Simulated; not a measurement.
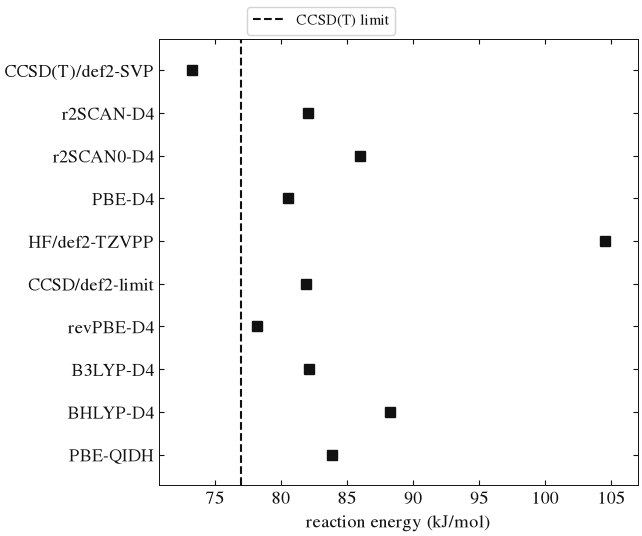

Electronic reaction energy of SnBrCl₃ ([Cl][Sn]([Cl])([Cl])[Br]) + C₃H₉N (CC(C)N) → C₃H₈Cl₃NSn (CC(C)[NH][Sn]([Cl])([Cl])[Cl]) + HBr (Br) (SMILES in brackets) at several levels (functionals in def2-TZVPP unless a basis is named), isolated molecules at PBE0-D4 triple-zeta geometries, minima by their frequencies, no zero-point or thermal terms. The line is frozen-core CCSD(T) at the basis limit (MP2 extrapolated from triple and quadruple zeta, plus CCSD(T) less MP2 in a smaller set). PBE-QIDH holds a correlation term that converges slowly with the basis, so part of the distance to the limit is basis error. No dispersion term is added to PBE-QIDH. The distance of CCSD(T)/def2-SVP to the limit includes basis error. Core potentials past Kr. The limit lies 7.8 kJ/mol from CCSD(T)/def2-TZVPP, so the line itself is uncertain by a part of that.

**What do zero-point energy and temperature add?**

Zero-point change −13.8 kJ/mol; at 298.15 K and 1 bar the CCSD(T) limit plus thermal terms gives an enthalpy of reaction of 66.3 and a free energy of 69.9 kJ/mol (harmonic PBE0-D4 modes, ideal gas).

**Which level comes closest to the line (CCSD(T) limit), and which misses most?**

Closest revPBE-D4 (78.2 kJ/mol), against 77.0 kJ/mol; farthest HF/def2-TZVPP (104.6 kJ/mol).

Note: no scalar relativity up to krypton; outer-core shells are correlated without core-valence functions, which makes the correlated values less sure; spin-orbit coupling is left out, and with Sn it can shift these values; one conformer of each flexible molecule.
